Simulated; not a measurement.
# Calculations on C2H4BCl

**1. Relaxation**

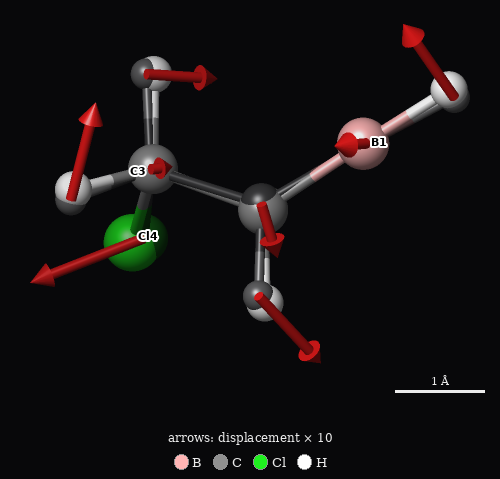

A relaxation of C2H4BCl. The starting structure is drawn faded, the final one solid; red arrows show the displacements, 10 times their true length. The two geometries are superimposed by the best rigid fit.

The picture is a ball-and-stick view, seen at a tilt.

The run was meant to prepare an end point of a later path (torsion) calculation, from a guessed geometry; whether the relaxed structure still is that end point isn't judged here.

Method: RHF/def2-SVP.

Input file:
```yaml
crystal:
  periodic: [false, false, false]
  atoms:
    - { symbol: B, position_ang: [-0.61432, 1.09138, -1.12962] }
    - { symbol: C, position_ang: [0.14857, 0.08024, -0.56599] }
    - { symbol: C, position_ang: [0.3087, -0.37556, 0.84201] }
    - { symbol: Cl, position_ang: [-0.60029, -1.91885, 1.13008] }
    - { symbol: H, position_ang: [-1.20334, 1.92374, -1.65138] }
    - { symbol: H, position_ang: [0.71252, -0.53659, -1.26411] }
    - { symbol: H, position_ang: [-0.09751, 0.34157, 1.55305] }
    - { symbol: H, position_ang: [1.34566, -0.60593, 1.08596] }
basis:
  gaussian: { orbitals: def2-SVP }
hamiltonian:
  xc: hf
relax:
  f_tol: 0.015
  max_steps: 40
output:
  orbitals: {}
```

Launched with:
```bash
dft run input.yaml --threads 1 --pin off --max-ram 2048MiB --backend cpu --events-out ev --progress --plain --runs-dir out
```

> What did the optimiser do to the structure, and how much energy did it gain?

Over 6 geometry steps the energy falls by 4.34 kJ/mol. The largest force component goes from 0.77 to 0.0078 eV/Å. The atom that moves furthest after the best rigid fit is Cl4 (0.14 Å). Largest moves by element: Cl 0.14 Å, H 0.13 Å, C 0.07 Å, B 0.05 Å. Some distances before and after: B1–H5 1.145 → 1.178 Å, C2–C3 1.489 → 1.494 Å. Bond angles that change, for instance: C3–C2–H6 112.2° → 115.9°, B1–C2–C3 131.8° → 128.1°.

**2. Relaxation**

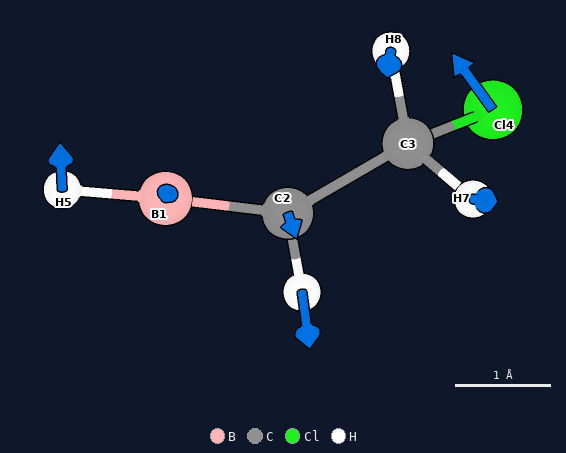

A relaxation of C$_{2}$H$_{4}$BCl. The starting structure is drawn; blue arrows show the displacements, 3 times their true length. The two geometries are superimposed by the best rigid fit.

Style: ball-and-stick. Shown from a free direction.

The run was meant to prepare an end point of a later path (torsion) calculation, from a guessed geometry; whether the relaxed structure still is that end point isn't judged here.

Computed with RHF/def2-SVP.

Input file:
```yaml
crystal:
  periodic: [false, false, false]
  atoms:
    - { symbol: B, position_ang: [-0.61432, 1.09138, -1.12962] }
    - { symbol: C, position_ang: [0.14857, 0.08024, -0.56599] }
    - { symbol: C, position_ang: [0.3087, -0.37556, 0.84201] }
    - { symbol: Cl, position_ang: [2.05543, -0.67263, 1.23148] }
    - { symbol: H, position_ang: [-1.20334, 1.92374, -1.65138] }
    - { symbol: H, position_ang: [0.71252, -0.53659, -1.26411] }
    - { symbol: H, position_ang: [-0.19814, -1.32109, 1.02626] }
    - { symbol: H, position_ang: [-0.01915, 0.37671, 1.55928] }
basis:
  gaussian: { orbitals: def2-SVP }
hamiltonian:
  xc: hf
relax:
  f_tol: 0.015
  max_steps: 40
output:
  orbitals: {}
```

Command:
```bash
dft run input.yaml --threads 1 --pin off --max-ram 2048MiB --backend cpu --events-out ev --progress --plain --runs-dir out
```

Describe the change and its energy.

Answer. H6 moves most after the best rigid fit: 0.28 Å. Largest moves by element: H 0.28 Å, Cl 0.25 Å, C 0.11 Å, B 0.09 Å. Some distances before and after: B1–H5 1.145 → 1.178 Å, C2–C3 1.489 → 1.494 Å, C3–H8 1.090 → 1.085 Å. Bond angles that change, for instance: B1–C2–C3 131.8° → 128.0°, C3–C2–H6 112.2° → 115.9°. After 6 accepted moves (7 points after the start) the energy has fallen by 0.064 eV. The largest force component goes from 0.77 to 0.014 eV/Å. The line search rejected the trial step at point 6 of the run, counted from 0.

**3. Path**

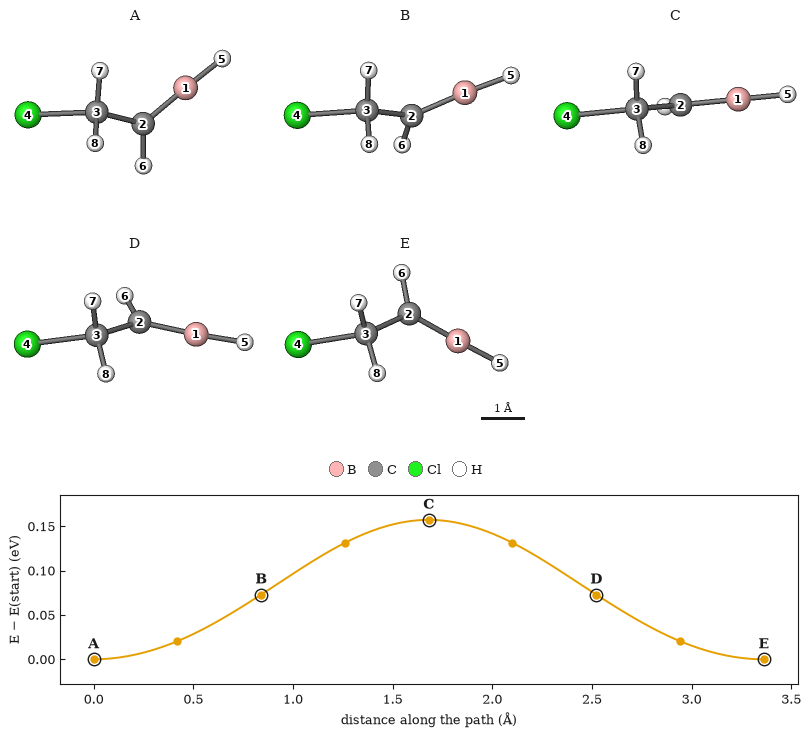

A search for the minimum-energy path of C$_{2}$H$_{4}$BCl by the nudged elastic band. Images are numbered from 0 (start) to 8 (end). Frames A to E are images 0, 2, 4, 6, 8. The picture is a ball-and-stick view, seen at a tilt.

All numbers below come from RHF/def2-SVP. Settings: 7 movable images; climbing image; force threshold 0.05 eV/Å; iteration limit 60; starting path by image-dependent pair potential.

> What happens along the path, and what is the barrier?

The barrier is about 0.157 eV in both directions, with image 4 at the top; the ends have the same energy. The motion is a rotation about the C2–C3 bond by about 130°. No bond forms or breaks between the ends. Bond angles that change up to the highest image, for instance: B1–C2–H6 116.0° → 111.8°, B1–C2–C3 128.1° → 132.0°. The band converged in 6 iterations, with a climbing image at the top. At the top, the vibrational analysis gives one imaginary mode (170i cm⁻¹), as a transition state must have.

Run times: 4 timed runs behind this took 21 s to 1.9 min of wall time each, on one thread of Intel Xeon at 2.5 GHz (Skylake/Cascade Lake). The hosts were shared, so the times are rough. The program was a development build.
